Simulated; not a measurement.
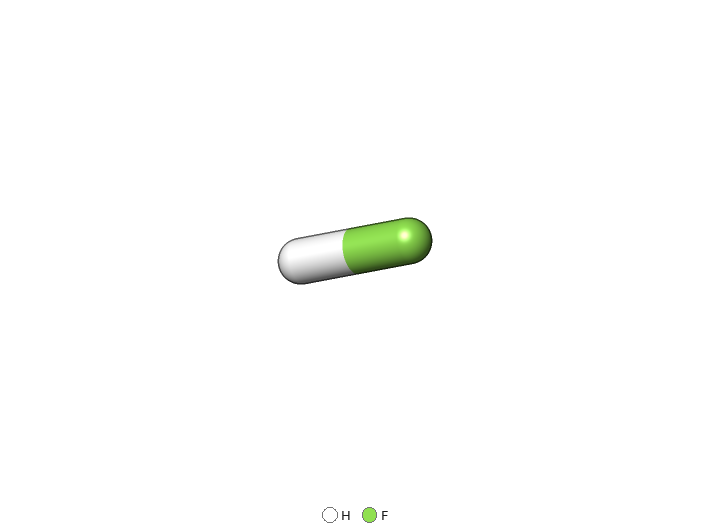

The geometry was computed by an optimisation with PBE0-D4/def2-TZVP. Method: RKS PBE0-D4/def2-TZVP.

Question: What is the harmonic zero-point energy?

Answer: 24.8 kJ/mol.

Question: What is the dipole moment?

Answer: 1.93 D.

Cost: the PBE0-D4/def2-TZVP vibrational analysis behind this (2 atoms in its input) needed 1.8 s on 8 threads of Intel Xeon at 2.5 GHz. The host was shared, and the program was a development build.
